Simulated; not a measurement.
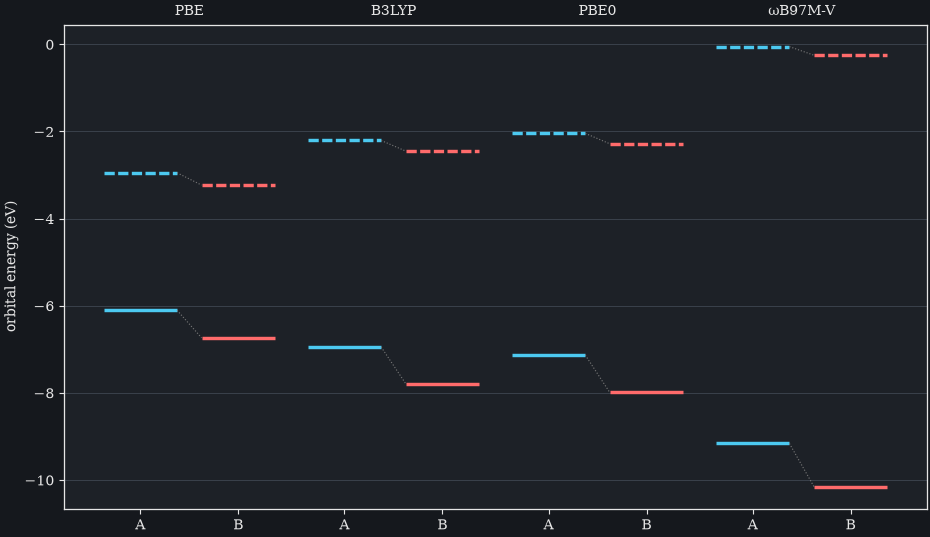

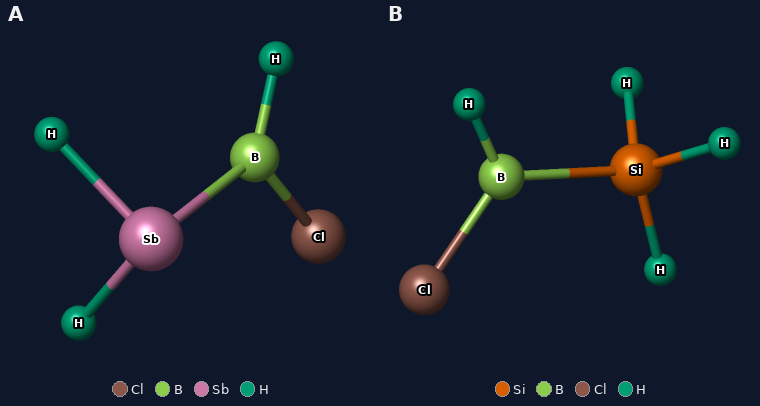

One change: A, BSbH₃Cl (SMILES Cl[BH][SbH2]), becomes B, BSiH₄Cl (SMILES [SiH3]BCl). SbH₂ on B is replaced by SiH₃. HOMO (solid) and LUMO (dashed) computed in def2-TZVPP at PBE0-D4/def2-TZVP geometries, both minima by their frequencies, gas phase.

Q: What does the change do to HOMO and LUMO?

A: PBE: the HOMO falls by 0.63 eV, the LUMO falls by 0.28 eV, and the separation goes from 3.16 to 3.50 eV. B3LYP: the HOMO falls by 0.84 eV, the LUMO falls by 0.24 eV, and the separation goes from 4.74 to 5.34 eV. PBE0: the HOMO falls by 0.86 eV, the LUMO falls by 0.24 eV, and the separation goes from 5.09 to 5.71 eV. ωB97M-V: the HOMO falls by 0.99 eV, the LUMO falls by 0.20 eV, and the separation goes from 9.11 to 9.90 eV.

Q: Do the functionals agree on the effect?

A: They agree on the direction for both levels; the HOMO shift lies between −0.99 and −0.63 eV and the LUMO shift between −0.28 and −0.20 eV, while the separations themselves differ by up to 6.4 eV between functionals.

Note: core potentials past krypton; spin-orbit coupling is left out, and with Sb it can shift these values.
